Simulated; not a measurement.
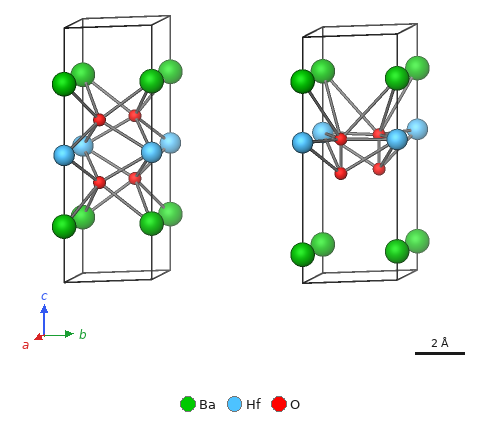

Two geometries of crystalline Ba₂HfO₄ (a generated structure, set up in P6mm) (coarse preliminary run), drawn at one scale. One is the start of a relaxation, the other its converged end. A ball-and-stick model of the cell of the calculation, seen slightly off an axis.

Computed with DFT PBE, scalar-relativistic, plane waves, PAW. Settings: plane-wave cutoff 420 eV; k-point mesh 6 × 6 × 2; occupations gaussian; smearing width 0.1 eV; no spin polarisation; cell and atoms relaxed; force threshold 0.04 eV/Å; at most 70 steps.

Which of the two is the end point?

Answer. The left one is the relaxed one. The energy falls by 1239 meV per atom in 15 accepted moves (16 points after the start). The largest force component goes from 6.2 to 0.013 eV/Å. Pressure: 3.89 GPa at the start and −0.16 GPa at the end. The SCF was repeated once at an unchanged geometry on a basis and grid sized afresh for the cell, which shifted the energy by 1.5 meV per atom at most. The largest move relative to the cell is that of a Ba atom, 1.09 Å along +c. Largest moves by element: Ba 1.09 Å, Hf 0.75 Å, O 0.58 Å. The volume changes by −11.3 %, with a = b 4.081 → 3.779 Å (−7.4 %), c 10.142 → 10.486 Å (+3.4 %). Some distances before and after: Ba–Hf 4.613 → 2.934 Å, Ba–Ba 3.006 → 4.618 Å, Ba–O 3.941 → 2.730 Å, O–O 1.417 → 2.586 Å. New bonds form: Ba–O (3.94 → 2.73 Å). Bond angles that change, for instance: Hf–O–Hf 120.0° → 96.3°, Ba–O–Hf 109.1° → 130.6°, O–Ba–O 85.3° → 106.1°. The space group (tolerance 0.01 Å) goes from P6mm (No. 183) to P6/mmm (No. 191). The run took 2.1 min on 1 thread of Intel(R) Xeon(R) Platinum 8488C (Sapphire Rapids) (shared host), peak memory 0.49 GiB.
